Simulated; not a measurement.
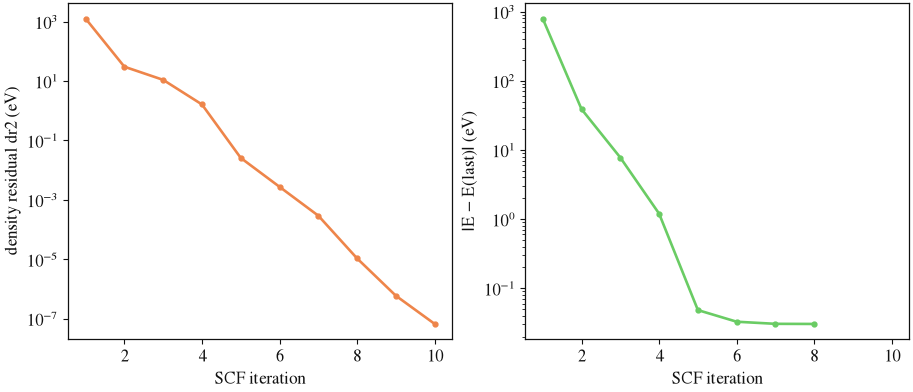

The plot shows the SCF iterations of a calculation: density residual dr2, distance of the Harris–Foulkes energy from its last value. Energy differences below 3 × 10⁻⁶ eV aren't drawn. The starting density is a sum of atomic densities corrected by a trained network.

SbPd (2 atoms in the cell), run with an electronic-structure code.

```
crystal:
  lattice:
    - [0.0, 3.0084565102, 3.0084565102]
    - [3.0084565102, 0.0, 3.0084565102]
    - [3.0084565102, 3.0084565102, 0.0]
  atoms:
    - { symbol: Pd, position: [0.0, 0.0, 0.0] }
    - { symbol: Sb, position: [0.25, 0.25, 0.25] }
basis:
  ecutwfc: "50 eV"
  ecutrho_ratio: 4
kpoints:
  mp_grid: { grid: [12, 12, 12] }
hamiltonian:
  xc: pbe
scf:
  occupations: { method: gaussian, width: 0.05 }
  max_iter: 75
output:
  forces: true
  stress: true
```

Command:
```bash
dft run input.yaml --threads 2 --pin off --max-ram 2662MiB --backend cpu --events-out ev --progress --plain --runs-dir out
```

Question: How did this run end?

Answer: The run converged; it took 10 iterations. The residual falls at every step.

Question: Is anything amiss with this input?

Answer: The input holds a fault (a cutoff far too low). The SCF closed all the same, which doesn't make the results meaningful for the real system.

The run behind this (2 atoms in its input) took 0.82 s (wall time) on 2 threads of Arm Neoverse V1, with a peak memory of 0.25 GiB. The host was shared with other jobs. The program was a development build.
